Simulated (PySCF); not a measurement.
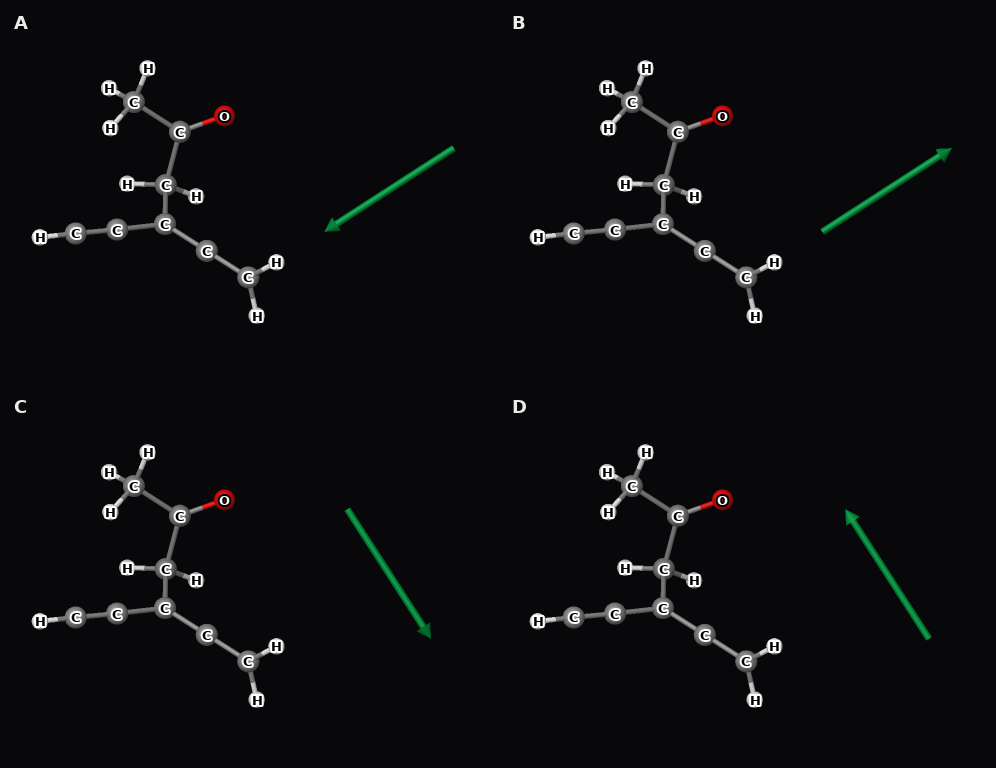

The same molecule four times, each with an arrow. Computed geometry: GFN2-xTB optimisation. No frequency run is at hand to confirm it as a minimum. Properties computed with PBE0/def2-SVPD, gas phase (PySCF 2.14.0).

Question: Which arrow points along the dipole moment, from the negative to the positive end?

Answer: A. The dipole moment is 2.40 D.

Time and hardware: the TDDFT PBE0/def2-SVPD run behind this (17 atoms in its input) took 26 s of wall time on one thread of AMD EPYC 9R45, with a peak memory of 1 GiB. The host was shared with other jobs, which can slow a run.
